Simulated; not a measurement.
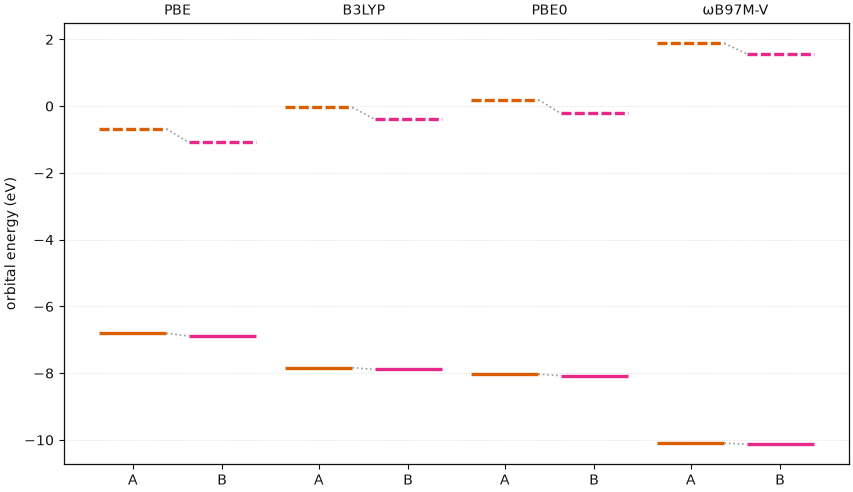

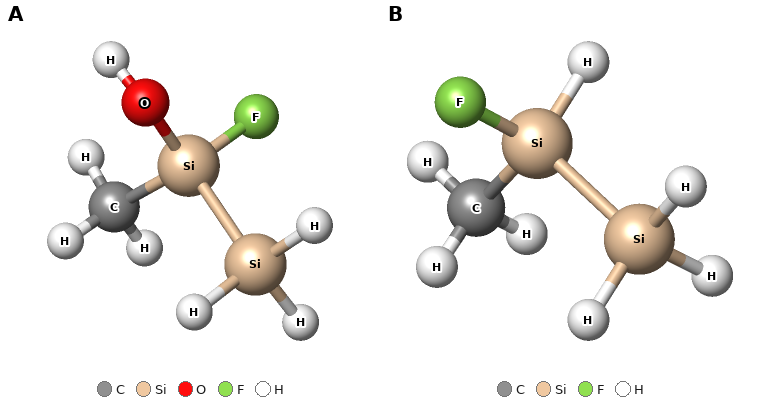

One change: A, CH₇FOSi₂ (SMILES C[Si@](O)(F)[SiH3]), becomes B, CH₇FSi₂ (SMILES C[Si@@H](F)[SiH3]). OH on Si is replaced by H. HOMO (solid) and LUMO (dashed) computed in def2-TZVPP at PBE0-D4/def2-TZVP geometries, both minima by their frequencies, gas phase. Empty levels above zero depend strongly on the basis.

What does the change do to HOMO and LUMO?

PBE: the HOMO falls by 0.08 eV, the LUMO falls by 0.41 eV, and the separation goes from 6.13 to 5.80 eV. B3LYP: the HOMO falls by 0.05 eV, the LUMO falls by 0.36 eV, and the separation goes from 7.80 to 7.49 eV. PBE0: the HOMO falls by 0.05 eV, the LUMO falls by 0.41 eV, and the separation goes from 8.22 to 7.86 eV. ωB97M-V: the HOMO falls by 0.03 eV, the LUMO falls by 0.31 eV, and the separation goes from 11.98 to 11.69 eV.

Do the functionals agree on the effect?

They agree on the direction for both levels; the HOMO shift lies between −0.08 and −0.03 eV and the LUMO shift between −0.41 and −0.31 eV, while the separations themselves differ by up to 5.9 eV between functionals.
